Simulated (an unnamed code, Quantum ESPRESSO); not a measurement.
# graphene, 1 layer: the energy at a withheld member of a series

**Set-up.** Quantum ESPRESSO 7.5, PBE, GBRV ultrasoft. Cell and atoms are first relaxed; each strained cell is then held and the atoms relax in it. A periodic run with 15 Å of vacuum in the starting cell gives the vacuum levels, and bands follow along a path. The series steps biaxial strain. Energies count from the lowest.

| biaxial strain | energy (eV) |
| --- | --- |
| -4 % | 0.2416 |
| -3 % | 0.1325 |
| -2 % | 0.0574 |
| -1 % | 0.0141 |
| 0 % | 0.0000 |
| 1 % | 0.0131 |
| 2 % | 0.0514 |
| 3 % | 0.1130 |

One more run was made and is withheld. What is the energy at 4 %?

**Worked estimate.** The rows at 2 % and 3 % give a slope of (0.1130 − (0.0514))/(3 − (2)) = 0.0616, so a straight line gives 0.1746 eV. A parabola through these and the row at 1 % gives 0.1979 eV.

**The withheld run.** 0.1960 eV. The line misses by −0.0214 and the parabola by +0.0019 eV. The parabola does better.

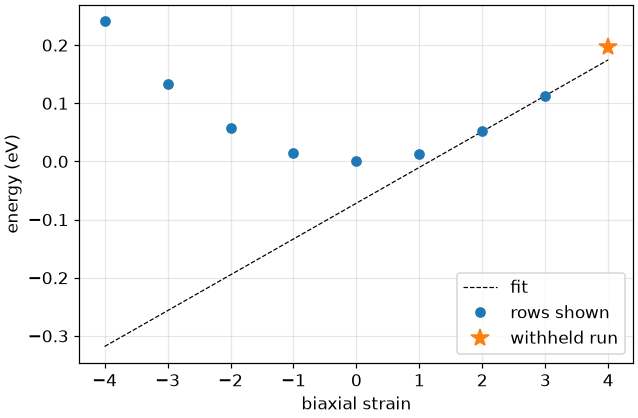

The rows shown, the fit and the withheld run.

Caveats: Semilocal gaps are too small; the 1×1 cell can't ripple over many cells under compression as a free sheet would. No spin-orbit coupling.

Wall times in the study that this comes from, which may hold more runs than are used here (PBE, C, 2 atoms), all on 2 MPI ranks of AMD EPYC 7B13 (Zen 3), shared host:

| program | run | k-mesh | cutoff | runs | wall time |
| --- | --- | --- | --- | --- | --- |
| Quantum ESPRESSO's pw.x | relaxation of atoms | 12×12×1 | 50 Ry | 9 | 4.8 to 5.4 s each |
| Quantum ESPRESSO's pw.x | SCF | 12×12×1 | 40 Ry | 9 | 3.6 to 4.1 s each |
| Quantum ESPRESSO's pp.x | post-processing | – | – | 9 | 1.1 s each |
| Quantum ESPRESSO's pw.x | bands at fixed density | – | 40 Ry | 9 | 4.6 to 5.2 s each |

Each time is that of one step. Some steps read the files of earlier runs, which need not all be listed here.
